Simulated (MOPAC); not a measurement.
**Run report: C2H4OSi, energy and gradient calculation**

The run: energy and gradient calculation of C2H4OSi, multiplicity 3, SMILES O=C[C][SiH3]. Method and program: PM7, unrestricted, dispersion built in (MOPAC 23.2.5).

The geometry comes from this level: GFN2-xTB.

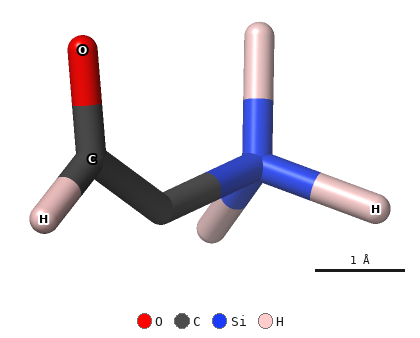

The structure as given in the input (stick view, seen at a tilt).

**The input (job.mop)**
```
TRIPLET UHF GRADIENTS DISP BONDS 1SCF PM7 AUX(PRECISION=6) T=10M THREADS=1
C2H4OSi gradient

O      1.947570 1    -0.574550 1     0.940840 1
C      1.676460 1     0.343470 1     0.166250 1
C      0.381230 1     0.529210 1    -0.315040 1
Si    -1.288510 1    -0.224720 1    -0.162120 1
H      2.453930 1     1.048970 1    -0.175160 1
H     -1.729750 1    -0.478850 1    -1.536820 1
H     -1.316260 1    -1.455890 1     0.629260 1
H     -2.124670 1     0.812360 1     0.452790 1
```

Machine: 1 thread of Arm Neoverse N1, 90 GiB of memory available, shared host.

Command:
```bash
mopac job.mop
```

**Log**
```
MOPAC v23.2.5
PM7 CALCULATION RESULTS

 *  PM7        - The PM7 Hamiltonian to be used
 *  TRIPLET    - SPIN STATE DEFINED AS A TRIPLET
 *  UHF        - UNRESTRICTED HARTREE-FOCK CALCULATION
 *  1SCF       - DO 1 SCF AND THEN STOP
 *  THREADS=1  - MULTI-THREADING NOT USED
 *  AUX        - OUTPUT AUXILIARY INFORMATION
 *  GRADIENTS  - ALL GRADIENTS TO BE PRINTED
 *  DISP       - PRINT DISPERSION AND HYDROGEN BOND ENERGIES
 *  BONDS      - FINAL BOND-ORDER MATRIX TO BE PRINTED
TRIPLET UHF GRADIENTS DISP BONDS 1SCF PM7 AUX(PRECISION=6) T=10M THREADS=1
 C2H4OSi gradient

   ATOM   CHEMICAL          X               Y               Z
  NUMBER   SYMBOL      (ANGSTROMS)     (ANGSTROMS)     (ANGSTROMS)

     1       O          1.94757000  *  -0.57455000  *   0.94084000  *
     2       C          1.67646000  *   0.34347000  *   0.16625000  *
     3       C          0.38123000  *   0.52921000  *  -0.31504000  *
     4      Si         -1.28851000  *  -0.22472000  *  -0.16212000  *
     5       H          2.45393000  *   1.04897000  *  -0.17516000  *
     6       H         -1.72975000  *  -0.47885000  *  -1.53682000  *
     7       H         -1.31626000  *  -1.45589000  *   0.62926000  *
     8       H         -2.12467000  *   0.81236000  *   0.45279000  *

          CARTESIAN COORDINATES

    NO.       ATOM           X           Y           Z

     1         O          1.9476     -0.5745      0.9408
     2         C          1.6765      0.3435      0.1663
     3         C          0.3812      0.5292     -0.3150
     4        Si         -1.2885     -0.2247     -0.1621
     5         H          2.4539      1.0490     -0.1752
     6         H         -1.7298     -0.4789     -1.5368
     7         H         -1.3163     -1.4559      0.6293
     8         H         -2.1247      0.8124      0.4528

           Empirical Formula: C2 H4 O Si  =     8 atoms

      MOLECULAR POINT GROUP   :   C1

 TRIPLET STATE CALCULATION

          UHF CALCULATION, NO. OF ALPHA ELECTRONS =   12
                           NO. OF BETA  ELECTRONS =   10

 -------------------------------------------------------------------------------
 TRIPLET UHF GRADIENTS DISP BONDS 1SCF PM7 AUX(PRECISION=6) T=10M THREADS=1
 C2H4OSi gradient

     1SCF WAS SPECIFIED, SO BFGS WAS NOT USED
     SCF FIELD WAS ACHIEVED

                              PM7 CALCULATION

          FINAL HEAT OF FORMATION =         40.67996 KCAL/MOL =     170.20494 KJ/MOL

          TOTAL ENERGY            =     -15979.78949 KCAL/MOL = ELECTRONIC ENERGY + CORE-CORE REPULSION
          ENERGY OF ATOMS         =      16020.67998 KCAL/MOL
                              SUM =         40.89049 KCAL/MOL
          DISPERSION ENERGY       =         -0.21054 KCAL/MOL
                              SUM =         40.67996 KCAL/MOL = FINAL HEAT OF FORMATION

          TOTAL ENERGY            =       -692.94926 EV
          ELECTRONIC ENERGY       =      -1862.90451 EV
          CORE-CORE REPULSION     =       1169.95525 EV
          COSMO AREA              =        118.12 SQUARE ANGSTROMS
          COSMO VOLUME            =        106.37 CUBIC ANGSTROMS

          GRADIENT NORM           =         67.21247          =       23.76320 PER ATOM
          IONIZATION POTENTIAL    =         10.183735 EV
          ALPHA SOMO LUMO (EV)    =        -10.384  0.565
          BETA  SOMO LUMO (EV)    =        -10.184 -1.265
          NO. OF ALPHA ELECTRONS  =         12
          NO. OF BETA  ELECTRONS  =         10
          MOLECULAR WEIGHT        =         72.1385         POINT GROUP:  C1

          MOLECULAR DIMENSIONS (Angstroms)

            Atom       Atom       Distance
            H     6    H     5     4.65742
            H     8    O     1     2.74787
            H     7    H     6     2.21742

          SCF CALCULATIONS        =          1

          WALL-CLOCK TIME         =      0.016 SECONDS
          COMPUTATION TIME        =      0.017 SECONDS

          LARGEST ATOMIC GRADIENTS

          Atom     Label                     Cartesian Gradients           Cartesian Coordinates       |Gradient|
                                           X          Y          Z        X          Y          Z

             3       C                  42.307     31.028    -12.606    0.38123    0.52921   -0.31504     53.959
             4      Si                 -21.552    -24.799     12.245   -1.28851   -0.22472   -0.16212     35.063
             2       C                 -13.211     -6.388      1.994    1.67646    0.34347    0.16625     14.809
             7       H                  -3.404     -4.624      2.299   -1.31626   -1.45589    0.62926      6.185
             8       H                  -0.268      5.438      1.388   -2.12467    0.81236    0.45279      5.619
             5       H                  -3.846      2.569     -3.142    2.45393    1.04897   -0.17516      5.592
             1       O                  -1.353     -4.349      2.784    1.94757   -0.57455    0.94084      5.338
             6       H                   1.326      1.125     -4.962   -1.72975   -0.47885   -1.53682      5.258

       FINAL  POINT  AND  DERIVATIVES

   PARAMETER     ATOM    TYPE            VALUE        GRADIENT
      1          1  O    CARTESIAN X     1.947570     -1.353118  KCAL/ANGSTROM
      2          1  O    CARTESIAN Y    -0.574550     -4.349324  KCAL/ANGSTROM
      3          1  O    CARTESIAN Z     0.940840      2.784203  KCAL/ANGSTROM
      4          2  C    CARTESIAN X     1.676460    -13.211004  KCAL/ANGSTROM
      5          2  C    CARTESIAN Y     0.343470     -6.387687  KCAL/ANGSTROM
      6          2  C    CARTESIAN Z     0.166250      1.993667  KCAL/ANGSTROM
      7          3  C    CARTESIAN X     0.381230     42.307167  KCAL/ANGSTROM
      8          3  C    CARTESIAN Y     0.529210     31.028145  KCAL/ANGSTROM
      9          3  C    CARTESIAN Z    -0.315040    -12.606046  KCAL/ANGSTROM
     10          4 Si    CARTESIAN X    -1.288510    -21.551935  KCAL/ANGSTROM
     11          4 Si    CARTESIAN Y    -0.224720    -24.798824  KCAL/ANGSTROM
     12          4 Si    CARTESIAN Z    -0.162120     12.245485  KCAL/ANGSTROM
     13          5  H    CARTESIAN X     2.453930     -3.846116  KCAL/ANGSTROM
     14          5  H    CARTESIAN Y     1.048970      2.569299  KCAL/ANGSTROM
     15          5  H    CARTESIAN Z    -0.175160     -3.141940  KCAL/ANGSTROM
     16          6  H    CARTESIAN X    -1.729750      1.326308  KCAL/ANGSTROM
     17          6  H    CARTESIAN Y    -0.478850      1.124980  KCAL/ANGSTROM
     18          6  H    CARTESIAN Z    -1.536820     -4.962215  KCAL/ANGSTROM
     19          7  H    CARTESIAN X    -1.316260     -3.403799  KCAL/ANGSTROM
     20          7  H    CARTESIAN Y    -1.455890     -4.624294  KCAL/ANGSTROM
     21          7  H    CARTESIAN Z     0.629260      2.298528  KCAL/ANGSTROM
     22          8  H    CARTESIAN X    -2.124670     -0.267503  KCAL/ANGSTROM
     23          8  H    CARTESIAN Y     0.812360      5.437705  KCAL/ANGSTROM
     24          8  H    CARTESIAN Z     0.452790      1.388318  KCAL/ANGSTROM

   ATOM   CHEMICAL          X               Y               Z
  NUMBER   SYMBOL      (ANGSTROMS)     (ANGSTROMS)     (ANGSTROMS)

     1       O          1.94757000  *  -0.57455000  *   0.94084000  *
     2       C          1.67646000  *   0.34347000  *   0.16625000  *
     3       C          0.38123000  *   0.52921000  *  -0.31504000  *
     4      Si         -1.28851000  *  -0.22472000  *  -0.16212000  *
     5       H          2.45393000  *   1.04897000  *  -0.17516000  *
     6       H         -1.72975000  *  -0.47885000  *  -1.53682000  *
     7       H         -1.31626000  *  -1.45589000  *   0.62926000  *
     8       H         -2.12467000  *   0.81236000  *   0.45279000  *

                             CARTESIAN COORDINATES

   1    O        1.947570000    -0.574550000     0.940840000
   2    C        1.676460000     0.343470000     0.166250000
   3    C        0.381230000     0.529210000    -0.315040000
   4   Si       -1.288510000    -0.224720000    -0.162120000
   5    H        2.453930000     1.048970000    -0.175160000
   6    H       -1.729750000    -0.478850000    -1.536820000
   7    H       -1.316260000    -1.455890000     0.629260000
   8    H       -2.124670000     0.812360000     0.452790000

           Empirical Formula: C2 H4 O Si  =     8 atoms

      MOLECULAR POINT GROUP   :   C1

          ALPHA EIGENVALUES
 -31.38341 -25.82269 -20.62504 -17.50980 -15.95123 -14.82168 -14.30470 -13.22518
 -13.02961 -10.72337 -10.44098 -10.38397   0.56478   1.03887   2.16344   2.20354
   4.17171   4.48434   4.96786   7.45347  20.46705  20.57807  21.15982  21.31626
  21.57130

           BETA EIGENVALUES
 -30.35419 -24.96957 -20.24212 -17.30354 -15.14573 -13.77601 -13.73599 -12.98349
 -12.86955 -10.18374  -1.26541  -0.48317   1.41230   1.52872   2.38055   2.45432
   4.50887   4.80132   5.11393   7.53091  20.50888  20.63193  21.25609  21.38374
  21.62577

              NET ATOMIC CHARGES AND DIPOLE CONTRIBUTIONS

  ATOM NO.   TYPE          CHARGE      No. of ELECS.   s-Pop       p-Pop       d-Pop
    1          O          -0.380749        6.3807     1.89353     4.48722
    2          C           0.223503        3.7765     1.11669     2.65981
    3          C          -0.192793        4.1928     1.31636     2.87643
    4         Si           0.090434        3.9096     0.91908     2.86684     0.12365
    5          H           0.130846        0.8692     0.86915
    6          H           0.041422        0.9586     0.95858
    7          H           0.045595        0.9544     0.95440
    8          H           0.041743        0.9583     0.95826
 DIPOLE           X         Y         Z       TOTAL
 POINT-CHG.    -2.191     1.240    -1.508     2.935
 HYBRID         0.810    -0.156     0.315     0.883
 SUM           -1.381     1.084    -1.193     2.122

          ATOMIC ORBITAL ELECTRON POPULATIONS

     Atom    s        px        py        pz      x^2-y^2     xz        z^2       yz        xy
    1  O   1.89353   1.87175   1.32988   1.28559
    2  C   1.11669   0.98335   0.86769   0.80877
    3  C   1.31636   1.04263   0.91866   0.91514
    4 Si   0.91908   0.81182   1.01034   1.04467   0.02548   0.01888   0.02452   0.02316   0.03161
    5  H   0.86915
    6  H   0.95858
    7  H   0.95440
    8  H   0.95826

                    (SZ)    =    1.000000
                    (S**2)  =    2.035264

          ATOMIC ORBITAL SPIN POPULATIONS

    Atom   Total    s     px     py     pz   x^2-y^2  xz     z^2    yz     xy
         Atomic
    1  O  0.3559  0.007  0.030  0.120  0.198
    2  C -0.1932 -0.010 -0.035 -0.060 -0.089
    3  C  1.7985  0.105  0.086  0.816  0.792
    4 Si -0.0382 -0.007 -0.017 -0.017 -0.018  0.004  0.008  0.000  0.003  0.005
    5  H  0.0105  0.011
    6  H  0.0231  0.023
    7  H  0.0193  0.019
    8  H  0.0240  0.024

          BONDING CONTRIBUTION OF EACH ALPHA M.O.

  0.5933  0.7146  0.8497  0.9116  0.5286  0.6768  0.8089  0.9205  0.9442  0.4397
  0.2359  0.3931 -0.9489 -0.8526 -0.9504 -0.9453 -1.0362 -0.9862 -0.9897 -0.9632
 -0.0171 -0.0223 -0.0961 -0.0977 -0.1112

          BONDING CONTRIBUTION OF EACH BETA  M.O.

  0.6855  0.7236  0.8938  0.9232  0.6303  1.0701  0.8922  0.9867  0.9515  0.3651
 -0.5147 -0.2901 -0.7559 -0.7170 -0.8996 -0.7952 -1.0093 -0.9920 -0.9252 -0.9470
 -0.0105 -0.0085 -0.0719 -0.0727 -0.1125

            (VALENCIES)   BOND ORDERS

     1  O     (2.015)     2  C 1.799     3  C 0.039     5  H 0.031

     2  C     (3.889)     1  O 1.799     3  C 1.205     5  H 0.979     4 Si 0.024

     3  C     (3.849)     2  C 1.205     4 Si 1.009     1  O 0.039

     4 Si     (4.000)     7  H 1.035     6  H 1.033     8  H 1.033     3  C 1.009     2  C 0.024

     5  H     (0.983)     2  C 0.979     1  O 0.031

     6  H     (0.998)     4 Si 1.033

     7  H     (0.998)     4 Si 1.035

     8  H     (0.998)     4 Si 1.033

 *                    *
 * JOB ENDED NORMALLY *
 *                    *

 TOTAL JOB TIME:             0.02 SECONDS

 == MOPAC DONE ==
```

**Summary**

```tsv
quantity	value
outcome	converged
total energy	−25.465416 hartree
dispersion energy	−0.000336 hartree
heat of formation	40.68 kcal/mol
basis functions	25
largest force	2.340 eV/Å
⟨S²⟩	2.035
dipole moment	2.12 D
peak memory	0.12 GiB
```

**Remarks**

MOPAC's energies along a path are heats of formation.
